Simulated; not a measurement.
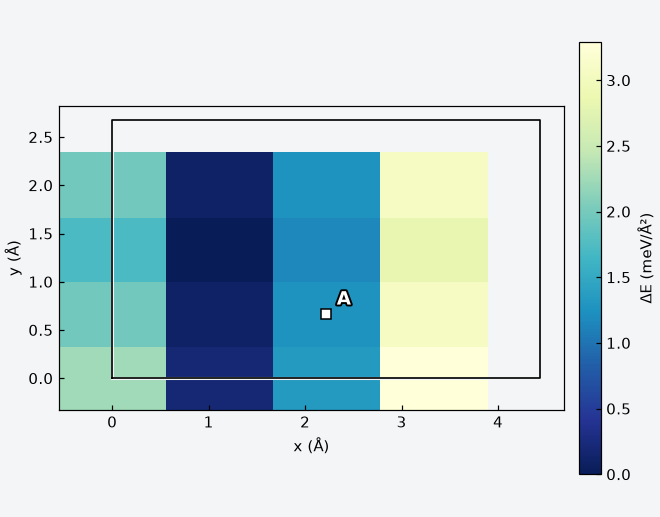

A bilayer of two SiO sheets of the puckered type, the upper one turned by 180 degrees about the normal (8 atoms in the cell). The upper layer of a bilayer is slid over the lower one; relaxed at each slide: nothing; the origin of the map has Si6 above Si1; the distance between the facing planes is held at 4.20 Å. Places are given modulo a cell vector. The map is drawn in real space over the plane of the slide. The grid has 4 × 4 points; 12 points were computed and 4 follow by symmetry. Energies are in meV/Å², from the lowest grid point. At a held distance the lowest stacking need not be the one that binds best once the distance relaxes. Theory: DFT PBE+D3(BJ), scalar-relativistic, plane waves, PAW. Settings: cutoff 420 eV, k-mesh 6×10×1, gaussian smearing 0.05 eV, no spin polarisation.

The picture shows one coloured cell a grid point, the outline of one cell of the plane, the point A.

Which way does the force act at A, and how strong is it?

Answer. A, at (2/4, 1/4) of the cell vectors, is not a stationary point. The computed force is 0.023 eV/Å in the plane, pointing left in the picture (components −0.022 and 0.002 eV/Å, for the cell of 11.86 Å², or 1.9 meV/Å² for each Å).

PAW datasets: the set soft_1.

A run of the calculation behind this (8 atoms in its input) needed 4 min of wall time on one thread of Arm Neoverse V2. Launch command: `dft run input.yaml --threads 1 --pin off --max-ram 3072MiB --backend cpu --events-out ev --progress --plain --runs-dir out`. The host was shared, and the program was a development build.
